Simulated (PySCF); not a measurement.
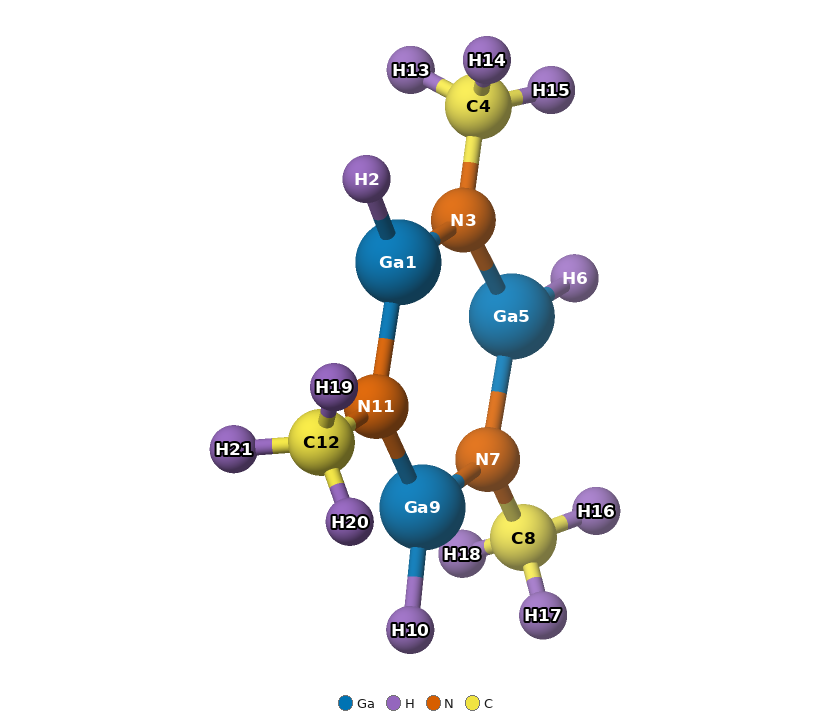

Computed geometry: PBE0-D3(BJ)/def2-SVP optimisation. No frequency run is at hand to confirm it as a minimum.

Which atoms are bonded, and how long are the bonds? Leave out bonds to hydrogen.

```csv
bond,length (Å)
Ga1–N3,1.838
Ga1–N11,1.838
N3–C4,1.457
N3–Ga5,1.839
Ga5–N7,1.839
N7–C8,1.457
N7–Ga9,1.838
Ga9–N11,1.839
N11–C12,1.457
```

Run time: the PBE0-D3(BJ)/def2-SVP geometry optimisation behind this (21 atoms in its input) took 5.8 min of wall time on 2 threads of Intel Xeon Platinum 8259CL, with a peak memory of 2 GiB. The host was shared with other jobs.
